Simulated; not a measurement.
**AlF$_{3}$ (SMILES [F][Al]([F])[F]): density, localisation and related maps**

```xyz
4

Al   -0.7688    0.4075    0.1042
F    -2.2395    0.7604    0.7156
F    -0.6432   -0.4913   -1.2514
F     0.5764    0.9535    0.8484
```

Geometry: r2SCAN-D4/def2-TZVP.

Level of theory: isolated molecule in a Gaussian basis; Kohn-Sham density functional theory, functional PBE0.

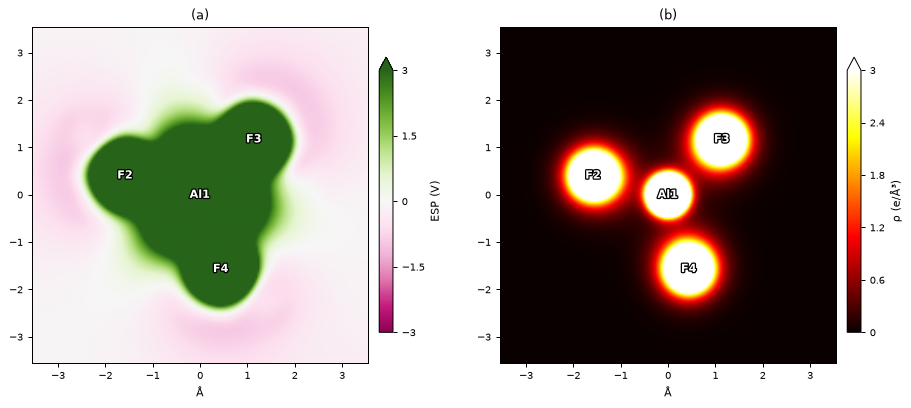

Figure 1. (a) molecular electrostatic potential; (b) total electron density on the molecular plane.

### Describe what can be read from this map.

The plane passes through Al and F nuclei.
Al–F (1.63 Å): the density is about 0.95 e/Å³ at the midpoint.
In this plane, outside the dense part of the molecule, the potential is most negative (−0.9 V) near F2, F3 and F4.

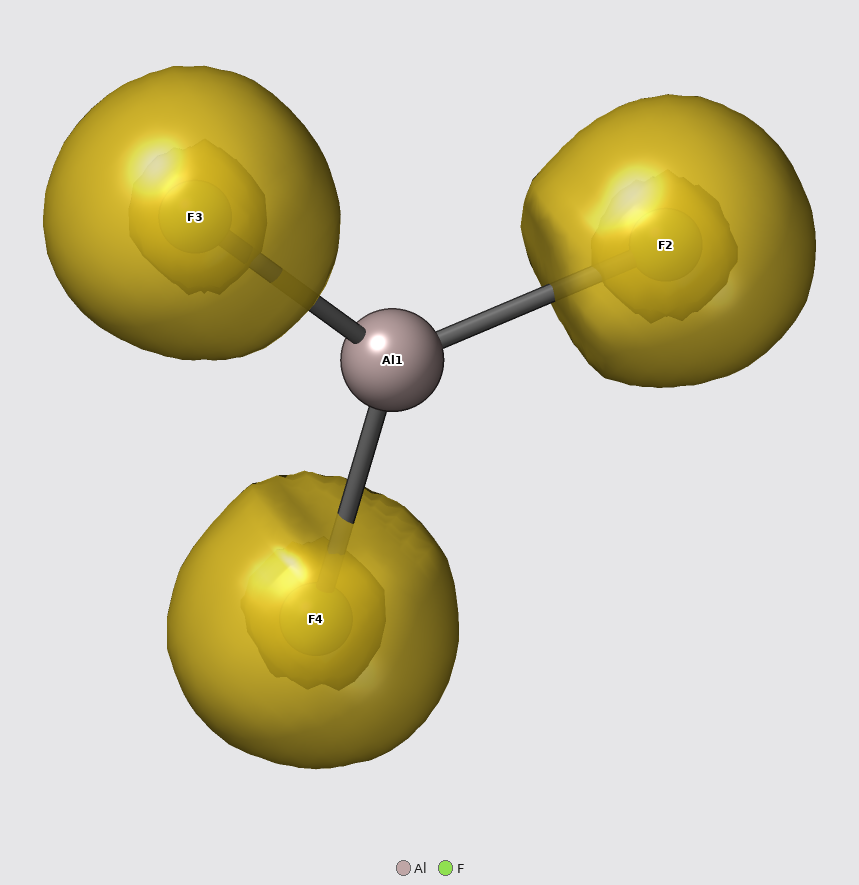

Figure 2. Isosurface of the electron localisation function at 0.75 (yellow), seen at a tilt. Core shells and regions of very low density are left out.

### Identify the bonds, lone pairs and shells in this picture.

The surface consists of three regions wrapped around F (the valence shell of each). Profiles from the grid: Al–F (1.63 Å): the ELF peaks at about 0.85 in the valence shell of F, 0.6 Å from its nucleus, and is about 0.35 at the midpoint.

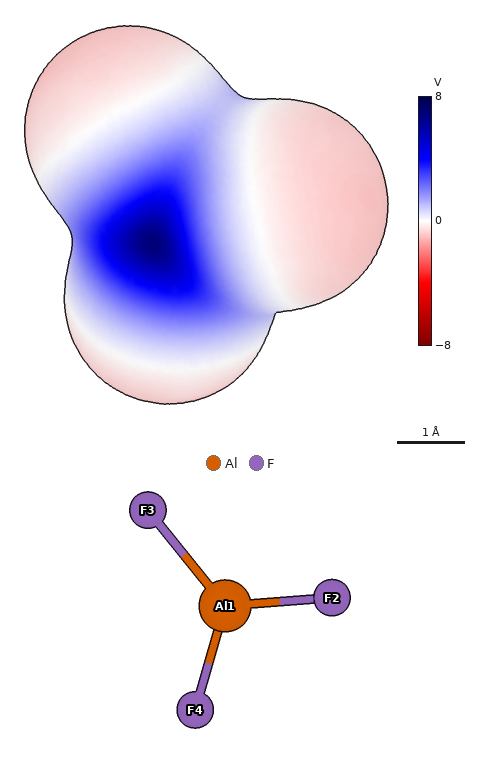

Figure 3. The molecular electrostatic potential painted on the density surface at 0.002 e/bohr³, seen at a tilt; red is negative and blue positive. The bare structure is drawn below in the same view.

### Describe the electrostatic potential map.

The most negative region (about −0.9 V) lies over F2, F3 and F4, the most positive (about +6.7 V) over Al1.

Cost: the run behind this (4 atoms in its input) took 2.5 s of wall time on 2 threads of Arm Neoverse V2. Launch command: `dft run input.yaml --threads 2 --pin off --max-ram 4350MiB --events-out events.jsonl --progress --plain --runs-dir runs`. The host was shared, and the program was a development build.
